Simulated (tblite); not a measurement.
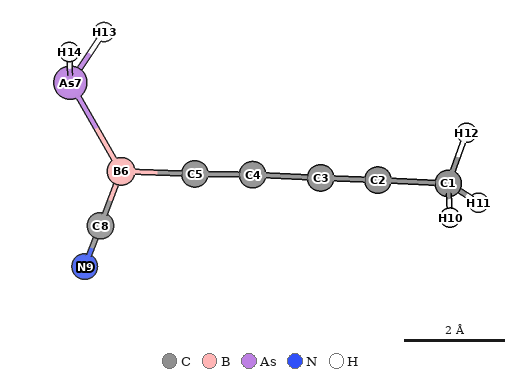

Starting structure of C6H5AsBN. Style: ball-and-stick. Shown at a tilt.

Computed with tblite, GFN2-xTB geometry optimisation, gas phase.

```xyz
14

C     4.0992   -0.5912   -0.2205
C     2.6335   -0.4405   -0.0798
C     1.4512   -0.3161    0.0608
C     0.0357   -0.1695    0.1991
C    -1.1620   -0.0749    0.3447
B    -2.7053    0.0568    0.4870
As   -3.6388    1.8219   -0.0287
C    -3.4706   -1.2595    0.4197
N    -4.0597   -2.2571    0.3534
H     4.4847   -0.7916    0.7979
H     4.3173   -1.4411   -0.9067
H     4.5144    0.3167   -0.6988
H    -3.4100    2.1251   -1.5379
H    -3.0903    3.0205    0.7877
```

Q: Predict the outcome.

A: The atom that moves furthest after the best rigid fit is H13 (1.55 Å). By element the largest moves are H 1.55 Å, As 0.67 Å, N 0.41 Å, C 0.29 Å, B 0.28 Å. Among the contacts that change: C3–C4 1.430 → 1.349 Å, C5–B6 1.555 → 1.479 Å, As7–H13 1.556 → 1.502 Å, As7–H14 1.550 → 1.504 Å. Among the angles between lasting bonds that change: B6–As7–H14 111.7° → 94.1°, H13–As7–H14 107.9° → 90.9°, B6–As7–H13 110.0° → 93.9°. After 120 geometry steps the energy has fallen by 29.7 kcal/mol. The run took 0.88 s on 1 thread of Arm Neoverse V1, with other jobs on the host.

History of the run:

```json
{"step": "0", "E − E(0), kcal/mol": "0.00"}
{"step": "1", "E − E(0), kcal/mol": "-0.58"}
{"step": "2", "E − E(0), kcal/mol": "-10.81"}
{"step": "3", "E − E(0), kcal/mol": "-11.28"}
{"step": "4", "E − E(0), kcal/mol": "-18.18"}
{"step": "5", "E − E(0), kcal/mol": "-19.77"}
{"step": "6", "E − E(0), kcal/mol": "-21.49"}
{"step": "7", "E − E(0), kcal/mol": "-23.00"}
{"step": "8", "E − E(0), kcal/mol": "-24.40"}
{"step": "9", "E − E(0), kcal/mol": "-24.87"}
{"step": "10", "E − E(0), kcal/mol": "-25.20"}
{"step": "16", "E − E(0), kcal/mol": "-26.42"}
{"step": "22", "E − E(0), kcal/mol": "-26.83"}
{"step": "27", "E − E(0), kcal/mol": "-27.19"}
{"step": "33", "E − E(0), kcal/mol": "-27.42"}
{"step": "39", "E − E(0), kcal/mol": "-27.59"}
{"step": "45", "E − E(0), kcal/mol": "-27.70"}
{"step": "51", "E − E(0), kcal/mol": "-28.28"}
{"step": "56", "E − E(0), kcal/mol": "-28.69"}
{"step": "62", "E − E(0), kcal/mol": "-28.97"}
{"step": "68", "E − E(0), kcal/mol": "-29.25"}
{"step": "74", "E − E(0), kcal/mol": "-29.40"}
{"step": "79", "E − E(0), kcal/mol": "-29.46"}
{"step": "85", "E − E(0), kcal/mol": "-29.48"}
{"step": "91", "E − E(0), kcal/mol": "-29.50"}
{"step": "97", "E − E(0), kcal/mol": "-29.54"}
{"step": "103", "E − E(0), kcal/mol": "-29.58"}
{"step": "108", "E − E(0), kcal/mol": "-29.65"}
{"step": "114", "E − E(0), kcal/mol": "-29.66"}
{"step": "120", "E − E(0), kcal/mol": "-29.67"}
```

Final geometry:

```xyz
14

C     4.0910   -0.5847   -0.1361
C     2.6635   -0.4336   -0.0546
C     1.4613   -0.3091    0.0170
C     0.1219   -0.1693    0.1000
C    -1.0925   -0.0511    0.1783
B    -2.5580    0.1279    0.2622
As   -3.4124    1.9305    0.5961
C    -3.4720   -1.0785    0.1868
N    -4.2127   -1.9570    0.1281
H     4.4964   -0.7755    0.8583
H     4.3443   -1.4237   -0.7852
H     4.5456    0.3236   -0.5330
H    -4.4577    1.7457   -0.4661
H    -2.5193    2.6544   -0.3740
```

After the run, drawn alike:

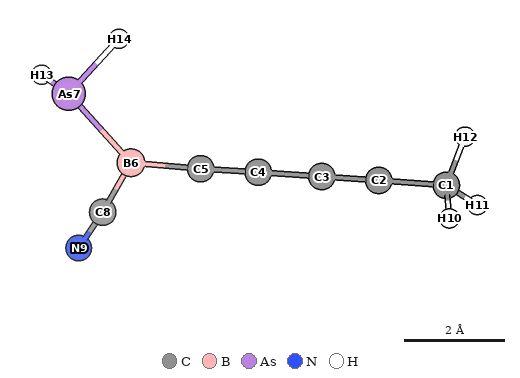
